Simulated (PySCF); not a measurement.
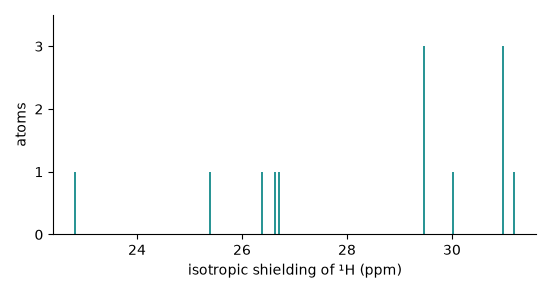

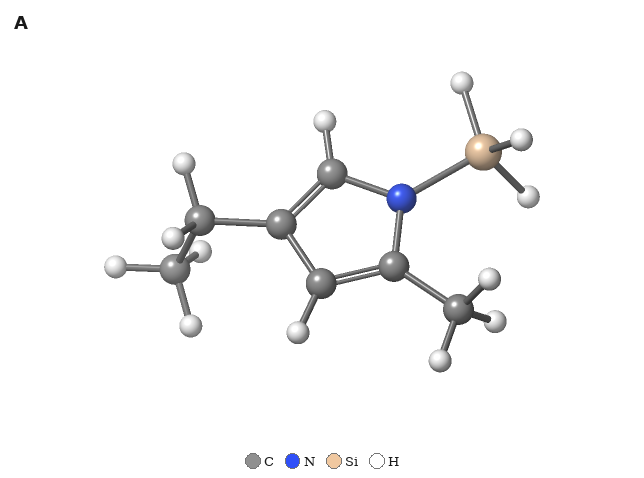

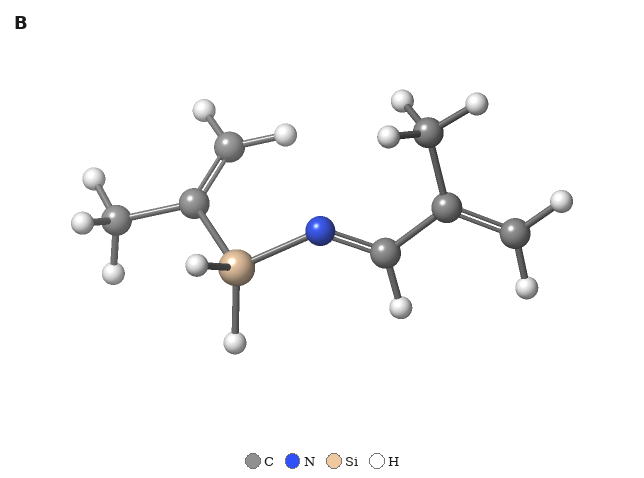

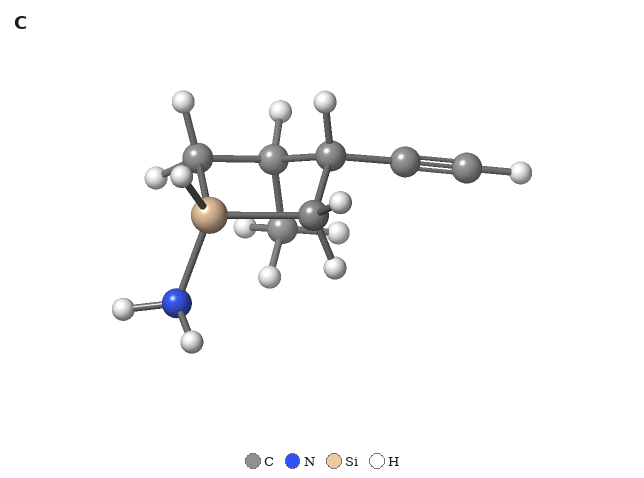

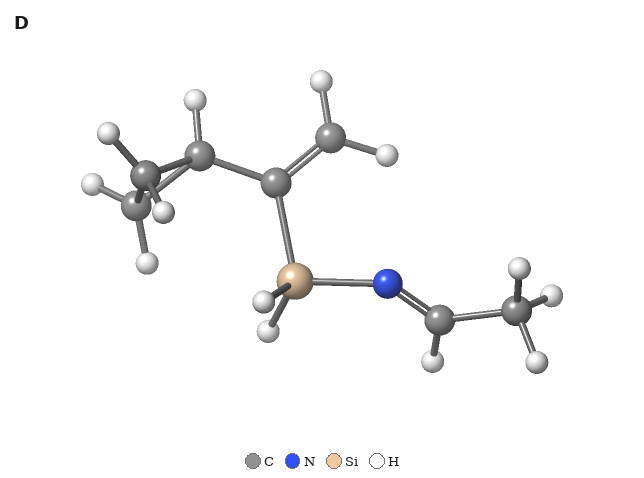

The sticks are computed shieldings of one of the molecules, for one fixed geometry (GFN2-xTB) with near-equal lines merged to their mean. Low shielding means a high chemical shift. Method: GIAO PBE0/pcSseg-1 NMR shielding, non-relativistic, gas phase (PySCF 2.14.0).

Match the spectrum to a structure.

Answer. D, `C=C([SiH2]/N=C/C)C1CC1`. Its 13 H atoms give lines at 22.82, 25.40, 26.39, 26.62, 26.71, 29.47 (3 atoms), 30.02, 30.97 (3 atoms), 31.19 ppm.

The geometry is semi-empirical. Around Si such bond lengths and angles can be off by a tenth of an ångström or more and by several degrees, and values that hang on the shape move with them.

Run times: 4 timed runs behind this (PBE0/pcSseg-1 NMR shielding; inputs of 22 atoms) took 1.8 to 2.6 min of wall time each, on one thread of Intel Xeon at 2.5 GHz. The hosts were shared, so the times are rough.
